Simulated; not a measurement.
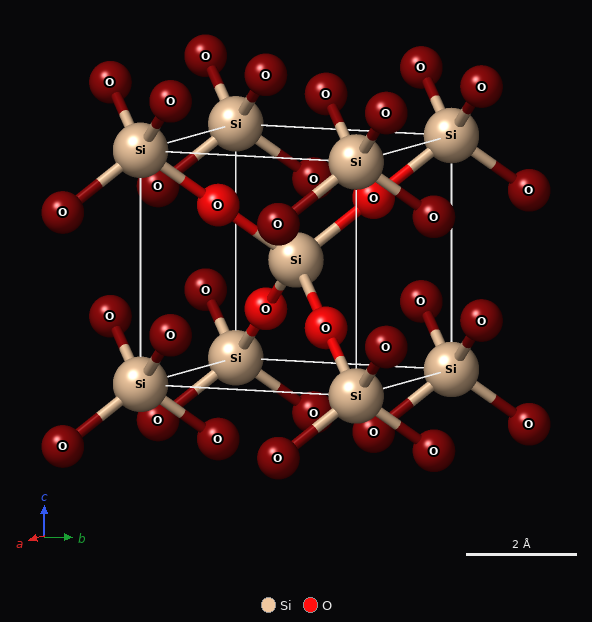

Figure 1. The structure as given in the input (ball-and-stick view of the cell of the calculation, seen slightly off an axis; neighbours outside the cell are drawn fainter). An atom can appear more than once, as a periodic image. Near neighbours in the periodic cell (some may lie outside the picture): Si has 4 O at 1.87 Å; O has 2 Si at 1.87 Å.

**Single-point calculation, with input and output: SiO$_{2}$**

System: SiO$_{2}$ (Pn-3m, 6 atoms in the cell).
Method: DFT PBE, scalar-relativistic, plane waves, PAW, spin-polarised.

The structure was made by swapping elements on the sites of another compound; it need not be a known phase. It belongs to a series of runs on one base structure; here: anti-cuprite type (Pn-3m, No. 224).

Log:
```
Engine: dft, aarch64-unknown-linux-gnu
Pseudopotentials: kind: paw
Pseudopotential: Si, paw, valence charge 4, recommended cutoff 420 eV (normal), Si.paw
Pseudopotential: O, paw, valence charge 6, recommended cutoff 420 eV (normal), O.paw
Functional definition: PBE
  parameter kappa = 0.804
  parameter beta = 0.06672455060314922
  exchange = pbe_x(kappa = kappa, mu = beta*pi^2/3)
  correlation = pbe_c(beta = beta)
Crystal: 6 atoms, lattice volume = 80.592 Å³
Basis set: ecut = 420 eV, 1575 PW (Γ), exchange–correlation on 60×60×60 points (8 copies of the dense FFT grid, shifted against one another)
Bands: 24, of which v1, the nominal top of the filled ones, is band 16 counted from 1 (15 counted from 0)
Symmetry: 48 space group operations
Space group: Pn-3m (ITA 224), of the structure as read, at distance tolerance 4.3e-5 Å
Magnetic group: BNS 224.110 (UNI 1612), of the structure as read, at distance tolerance 4.3e-5 Å
k-points: 10 of 64
Non-local potential: Si, projectors of the file, l = 0: 2, l = 1: 2, l = 2: 2
Non-local potential: O, projectors of the file, l = 0: 2, l = 1: 2, l = 2: 1
PAW form: soft (Blöchl's): semilocal exchange-correlation on the pseudo side does not see the compensation charge
PAW one-centre angular grid: Si, 110 points (default); XC on 64 Gauss nodes
PAW one-centre angular grid: O, 110 points (default); XC on 64 Gauss nodes
Initial density: superposition of atomic densities (chi_scale 0.1, normalization cell, long waves kept (reshape's long-wave potential 0.00 eV rms))
Starting moments: Σ|m| = 4 μB on 4 of 6 sites
Initial wavefunctions: pseudopotential atomic-orbital guess
Functional: x = pbe(κ = 0.804, μ = 0.2195149727645171), c = pbe(β = 0.06672455060314922)
SCF iter   1: F=—  HF=-3542.062856 eV  |F-HF|=—  |Δ(HF+E_count)|=         —  Δρ=1.05e-1 (↑4.07e-2 ↓1.05e-1)  dr2=9.83e0  dr2_m=2.71e0  M=0.000 μB ∫|m|=0.818 μB  β_m=0.30  ethr=3.10e-3  ⟨swp⟩=6.7  Hψ=2421  notcnv=0
preconditioner: auto → Resta (q_TF=auto, 2.339 Å⁻¹)  ε∞=3.7  [insulator: Δε(μ)=0.672 eV  Ē_g=14.354 eV  σ=0.100 eV  W_gap=1.00  n_scr=18 (ndim 8)  ℏωp=23.4 eV  f_vac=0.000  D(μ)=0.00/eV (n_scr^D=0)  ε∞_Penn≈3.7]
spin=Collinear: Resta preconditioning applied to the charge; magnetization (m = ρ↑ − ρ↓) channel mixes plain (no charge-response kernel on spin).
SCF iter   2: F=—  HF=-3540.567785 eV  |F-HF|=—  |Δ(HF+E_count)|=    1.50e0  Δρ=5.74e-2 (↑4.26e-2 ↓5.74e-2)  dr2=2.04e0  dr2_m=1.41e0  M=0.030 μB ∫|m|=0.674 μB  β_m=0.30  ethr=3.10e-3  ⟨swp⟩=2.5  Hψ=1064  notcnv=0  defer=61
SCF iter   3: F=—  HF=-3540.468348 eV  |F-HF|=—  |Δ(HF+E_count)|=   9.94e-2  Δρ=4.04e-2 (↑4.04e-2 ↓3.01e-2)  dr2=3.77e-1  dr2_m=7.55e-1  M=0.031 μB ∫|m|=0.570 μB  β_m=0.30  ethr=3.10e-3  ⟨swp⟩=2.3  Hψ=852  notcnv=0  defer=59
SCF iter   4: F=—  HF=-3540.564509 eV  |F-HF|=—  |Δ(HF+E_count)|=   9.62e-2  Δρ=2.45e-2 (↑2.25e-2 ↓2.45e-2)  dr2=1.29e-2  dr2_m=4.05e-1  M=0.031 μB ∫|m|=0.464 μB  β_m=0.30  ethr=1.18e-3  ⟨swp⟩=3.1  Hψ=974  notcnv=0  defer=59
SCF iter   5: F=—  HF=-3540.645640 eV  |F-HF|=—  |Δ(HF+E_count)|=   8.11e-2  Δρ=1.76e-2 (↑1.75e-2 ↓1.76e-2)  dr2=2.26e-3  dr2_m=2.27e-1  M=0.031 μB ∫|m|=0.378 μB  β_m=0.30  ethr=4.04e-5  ⟨swp⟩=1.6  Hψ=588  notcnv=0  defer=59
SCF iter   6: F=—  HF=-3540.691361 eV  |F-HF|=—  |Δ(HF+E_count)|=   4.57e-2  Δρ=1.33e-2 (↑1.31e-2 ↓1.33e-2)  dr2=8.76e-5  dr2_m=1.28e-1  M=0.031 μB ∫|m|=0.309 μB  β_m=0.30  ethr=7.06e-6  ⟨swp⟩=2.1  Hψ=744  notcnv=0  defer=59
SCF iter   7: F=—  HF=-3540.715352 eV  |F-HF|=—  |Δ(HF+E_count)|=   2.40e-2  Δρ=9.98e-3 (↑9.97e-3 ↓9.98e-3)  dr2=3.29e-5  dr2_m=7.35e-2  M=0.031 μB ∫|m|=0.253 μB  β_m=0.30  ethr=2.74e-7  ⟨swp⟩=3.1  Hψ=977  notcnv=0  defer=59
Mixer restart at iter 7: flushing history
spin-set hold released at iteration 7 (site moments contracting): the magnetisation degrees of freedom join the quasi-Newton model from the next iteration; the mixer history was flushed
SCF iter   8: F=—  HF=-3540.728970 eV  |F-HF|=—  |Δ(HF+E_count)|=   1.36e-2  Δρ=7.60e-3 (↑7.58e-3 ↓7.60e-3)  dr2=2.05e-5  dr2_m=4.25e-2  M=0.031 μB ∫|m|=0.209 μB  β_m=0.65  ethr=1.03e-7  ⟨swp⟩=3.0  Hψ=984  notcnv=0  defer=59
SCF iter   9: F=—  HF=-3540.748960 eV  |F-HF|=—  |Δ(HF+E_count)|=   2.00e-2  Δρ=7.78e-4 (↑7.78e-4 ↓7.20e-4)  dr2=2.66e-6  dr2_m=4.14e-4  M=0.007 μB ∫|m|=0.037 μB  β_m=0.82  ethr=6.42e-8  ⟨swp⟩=4.0  Hψ=1292  notcnv=0  defer=59
SCF iter  10: F=—  HF=-3540.749408 eV  |F-HF|=—  |Δ(HF+E_count)|=   4.48e-4  Δρ=2.02e-4 (↑1.32e-4 ↓2.02e-4)  dr2=4.01e-6  dr2_m=2.03e-5  M=0.001 μB ∫|m|=0.009 μB  β_m=0.91  ethr=8.32e-9  ⟨swp⟩=3.4  Hψ=1114  notcnv=0  defer=59
SCF iter  11: F=—  HF=-3540.749511 eV  |F-HF|=—  |Δ(HF+E_count)|=   1.03e-4  Δρ=8.06e-5 (↑8.06e-5 ↓6.85e-5)  dr2=1.33e-5  dr2_m=6.85e-8  M=0.000 μB ∫|m|=0.001 μB  β_m=0.68  ethr=8.32e-9  ⟨swp⟩=2.7  Hψ=872  notcnv=0  defer=59
SCF iter  12: F=—  HF=-3540.749507 eV  |F-HF|=—  |Δ(HF+E_count)|=   3.46e-6  Δρ=6.87e-6 (↑6.87e-6 ↓5.95e-6)  dr2=5.60e-9  dr2_m=2.90e-8  M=0.000 μB ∫|m|=0.000 μB  β_m=0.84  ethr=8.32e-9  ⟨swp⟩=2.0  Hψ=746  notcnv=0  defer=59
iter 13 did not close the SCF: its close was put off for a magnetic moment that had not settled (scf_convergence_deferred on its scf_iter line)
SCF iter  13: F=-3540.749507 eV  HF=-3540.749507 eV  |F-HF|=2.24e-9  |Δ(HF+E_count)|=   6.74e-8  Δρ=2.01e-6 (↑2.01e-6 ↓1.89e-6)  dr2=2.19e-10  dr2_m=2.72e-9  M=0.000 μB ∫|m|=0.000 μB  β_m=0.92  ethr=1.75e-11  ⟨swp⟩=8.9  Hψ=2280  notcnv=0
iter 14 did not close the SCF: its close was put off for a magnetic moment that had not settled (scf_convergence_deferred on its scf_iter line)
SCF iter  14: F=-3540.749507 eV  HF=-3540.749507 eV  |F-HF|=2.23e-11  |Δ(HF+E_count)|=   3.38e-9  Δρ=2.65e-7 (↑2.13e-7 ↓2.65e-7)  dr2=4.22e-12  dr2_m=4.13e-11  M=0.000 μB ∫|m|=0.000 μB  β_m=0.96  ethr=1.00e-12  ⟨swp⟩=1.0  Hψ=1494  notcnv=0
SCF iter  15: F=-3540.749507 eV  HF=-3540.749507 eV  |F-HF|=9.09e-13  |Δ(HF+E_count)|=  3.32e-11  Δρ=1.71e-8 (↑1.71e-8 ↓1.41e-8)  dr2=7.80e-14  dr2_m=1.60e-13  M=-0.000 μB ∫|m|=0.000 μB  ethr=1.00e-12  ⟨swp⟩=1.0  Hψ=1042  notcnv=0
WARN: the starting moments were not kept: the SCF closed with an absolute magnetisation of 6.4e-7 μB, where they sum to 4 μB in size (4 sites). That is at most 0.1 of that sum. Measured as dr2_m measures the in/out step, that magnetisation stands 5.8e-14 eV from none, at or under the dr2_threshold of 1.0e-7 eV: it is no larger than a step whose dr2_m would equal this threshold. The system may hold no moment; this SCF shows only that its start led to no more than that. To try another start: raise the starting moments (crystal.atoms[].spin, magnetization.per_species, magnetization.initial_magnetization, or on a non-collinear deck that types none of these the spinor_matrix: blocks that start its atoms; where the total moment is fixed, keep their sum and leave initial_magnetization as it is; typed ones take the place of any that the run laid by itself, positive ones on a crystal's lanthanoids without a Hubbard term where scf.initial_density.shell_occupations: [] is typed) or, if the notice of its spin-set hold's release reads "site moments contracting" or "site moments show no strong build", lengthen the hold (scf.mixing.spin_hold: { on: { confirm: 4 } }). Each may lead to a state that holds a moment. A second SCF, from the converged charge density, with the starting moments and any scf.initial_density.shell_occupations laid on it anew, would have followed, and was not run: the deck does not ask for one (magnetization.retry_lost_moments is false, the default). To let it run, set magnetization.retry_lost_moments: true and run the deck again, where that key's refused combinations let it; where memory then withholds it, that run's warning says so.
SCF 1 converged in 15 iterations: F = -3540.749507 eV  dr2 = 7.80e-14
  greatest PAW one-centre occupation: 0.848 electrons in one spin orbital (limit 2), on the O atom at site 5 (counted from 0), in its partial waves of l = 0
```

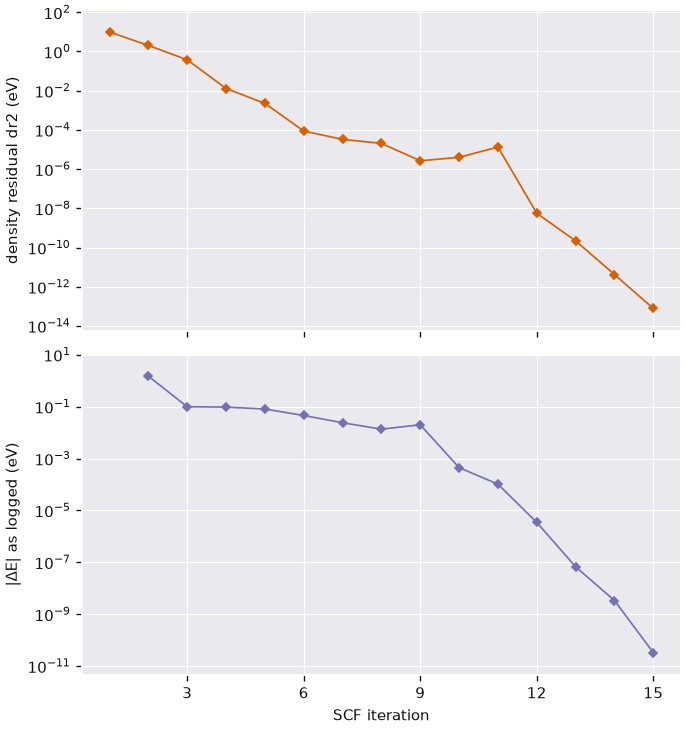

Figure 2. Convergence of the self-consistent field: density residual dr2 and size of the energy change against the SCF iteration. The residual comes down, with one marked jump up, by a factor of about 3, at step 11.

```
SCF converged after 15 iterations
Magnetization: -0.0000 μB (16.0000 up, 16.0000 down)
Absolute magnetization: 0.0000 μB (∫|ρ↑−ρ↓|, with the PAW one-centre terms)
Spin contamination: 0.0000 ħ² per cell (⟨S²⟩ above its minimum at these occupations)
Per-site moments (μB) at R_I (Å): [(3.6882633107887095e-8, 0.7715335551202409), (3.688263310808897e-8, 0.7715335551202409), (-7.827248613416014e-8, 0.7715335551202409), (-7.827248616847144e-8, 0.7715335551202409), (-7.827248613655105e-8, 0.7715335551202409), (-7.827248616515417e-8, 0.7715335551202409)]
Free energy (F): -3540.749507 eV
Harris-Foulkes:  -3540.749507 eV  (|F-HF|=9.09e-13)
Internal energy: -3540.746230 eV  (E = F + TS)
E sigma→0 (E₀):  -3540.747869 eV
Entropy (-TS):   -0.003277 eV (-0.546 meV/atom)
Fermi energy:    3.086161 eV
--- Per-component energies (eV) ---
  E_band       = -106.008890
  E_kinetic    = 760.478581
  E_local      = -1622.161024  (includes V_loc(G=0)·N_el)
  E_nonlocal   = 230.436325
  E_hartree    = 563.716107
  E_xc         = -395.285187
  E_vxc        = -457.134652  (∫ρ·V_xc dr)
  E_paw        = -1655.031339  (= ΣΔE_a)
  E_vpaw       = -145.070053  (= ΣTr[D̂ρ^β])
  E_aug_tail   = 0.009713  (compensation charges beyond the density's cutoff)
  E_ewald      = -1422.909406
  E_smearing   = -0.003277  (= −TS)
  E_closure    = 0.000000  (closes the sum)
  Σ components = -3540.749507   (vs F -3540.749507, Δ=0.00e0)
--- Forces (eV/Å), atoms counted from 1 ---
  atom   1  Si    -0.00000000    -0.00000000     0.00000000
  atom   2  Si     0.00000000    -0.00000000    -0.00000000
  atom   3  O      0.00000000     0.00000000     0.00000000
  atom   4  O      0.00000000     0.00000000    -0.00000000
  atom   5  O      0.00000000     0.00000000     0.00000000
  atom   6  O      0.00000000     0.00000000    -0.00000000
  max |Σ_I F_I| component: 6.94e-18 eV/Å
--- Stress (GPa, compression-positive) ---
      -44.737107       0.000000       0.000000
        0.000000     -44.737107       0.000000
        0.000000       0.000000     -44.737107
  P = ⅓ Tr σ = -44.7371 GPa (-447.371 kbar)
--- Band table (eV; the first three rows and the last of 20) ---
  k-point 0 ↑: bands = ["-14.9606", "-13.4561", "-13.4561", "-13.4561", "-5.8119", "-1.7009", "-1.7009", "-1.7009", "0.3752", "0.3752", "2.4665", "2.4665", "2.4665", "2.6234", "2.6234", "2.6234", "2.8539", "7.3887", "7.3887", "7.3887", "11.3421", "12.7835", "14.4519", "14.4519"]
  k-point 1 ↑: bands = ["-14.7707", "-13.7152", "-13.4483", "-13.4483", "-5.3505", "-2.5978", "-1.7352", "-1.7352", "0.5190", "0.6304", "1.7609", "2.0939", "2.3147", "2.3147", "2.4935", "2.4935", "4.4643", "7.4950", "8.3400", "8.3400", "11.0766", "12.6561", "13.1726", "13.1726"]
  k-point 2 ↑: bands = ["-14.2763", "-14.2763", "-13.4404", "-13.4404", "-4.1409", "-4.1409", "-1.7719", "-1.7719", "1.0019", "1.0019", "1.3061", "1.3061", "2.2660", "2.2660", "2.3055", "2.3055", "6.4935", "6.4935", "9.8457", "9.8457", "11.5409", "11.5409", "11.6375", "11.6375"]
  k-point 9 ↓: bands = ["-14.2671", "-13.6559", "-13.6559", "-13.6559", "-6.2087", "-2.3070", "-2.3070", "-2.3070", "0.7961", "0.7961", "0.7961", "2.6174", "2.6174", "3.0389", "3.0389", "3.0389", "3.5894", "9.4482", "9.4482", "9.4482", "10.6464", "12.1203", "12.1203", "12.1203"]
--- Löwdin populations: 6 sites ---
  site symbol       q [e]    m [muB]
     0     Si      2.4129     0.0000
     1     Si      2.4129     0.0000
     2      O      6.7032    -0.0000
     3      O      6.7032    -0.0000
     4      O      6.7032    -0.0000
     5      O      6.7032    -0.0000
  spilling = 0.011302 (of n_electrons = 32.000000)
```

File populations.tsv:
```
# site	symbol	l	j	q_up	q_dn
# orbitals = lowdin
# n_electrons = 32.000000
# spilling = 0.011302
0	Si	0_3S	-	0.438067	0.438067
0	Si	1_3P	-	0.768363	0.768363
1	Si	0_3S	-	0.438067	0.438067
1	Si	1_3P	-	0.768363	0.768363
2	O	0_2S	-	0.848316	0.848316
2	O	1_2P	-	2.503261	2.503261
3	O	0_2S	-	0.848316	0.848316
3	O	1_2P	-	2.503261	2.503261
4	O	0_2S	-	0.848316	0.848316
4	O	1_2P	-	2.503261	2.503261
5	O	0_2S	-	0.848316	0.848316
5	O	1_2P	-	2.503261	2.503261
```

This output came from the following input.

Input file:
```yaml
crystal:
  lattice:
    - [4.319467692, 0.0, 0.0]
    - [0.0, 4.319467692, 0.0]
    - [0.0, 0.0, 4.319467692]
  atoms:
    - { symbol: Si, position: [0.0, 0.0, 0.0] }
    - { symbol: Si, position: [0.5, 0.5, 0.5] }
    - { symbol: O, position: [0.25, 0.25, 0.25], spin: 1.0 }
    - { symbol: O, position: [0.25, 0.75, 0.75], spin: 1.0 }
    - { symbol: O, position: [0.75, 0.75, 0.25], spin: 1.0 }
    - { symbol: O, position: [0.75, 0.25, 0.75], spin: 1.0 }
basis:
  ecutwfc: 420
kpoints:
  mp_grid: { grid: [4, 4, 4] }
hamiltonian:
  xc: pbe
scf:
  occupations: { method: gaussian, width: 0.1 }
  lower_state_search: "off"
output:
  forces: true
  stress: true
  eigenvalues: true
  populations: true
magnetization:
  spin_polarized: true
```

Command:
```bash
dft run input.yaml --threads 1 --pin off --max-ram 2560MiB --backend cpu --events-out ev --progress --plain --runs-dir out
```

Key numbers:

| quantity | value |
| --- | --- |
| outcome | converged |
| space group (tolerance 0.01 Å) | Pn-3m (224) |
| electrons treated | 32 |
| free energy | −3540.7495 eV |
| Fermi energy | 3.086 eV |
| gap on the k-point mesh | none (metallic) |
| net moment of the cell | 0.00 μB |
| integrated absolute moment | 0.00 μB |
| pressure | −44.74 GPa |
| largest force (length of the vector) | under 0.001 eV/Å |
| hardware | 1 thread of Arm Neoverse V1, 24 GiB of memory available, shared host |
| wall time | 4.7 s |
| peak memory | 0.3 GiB |

Remarks:

Warnings of the run: some starting moments were not kept. The cell is under a tension of 45 GPa at this level, so it is not at its equilibrium volume.
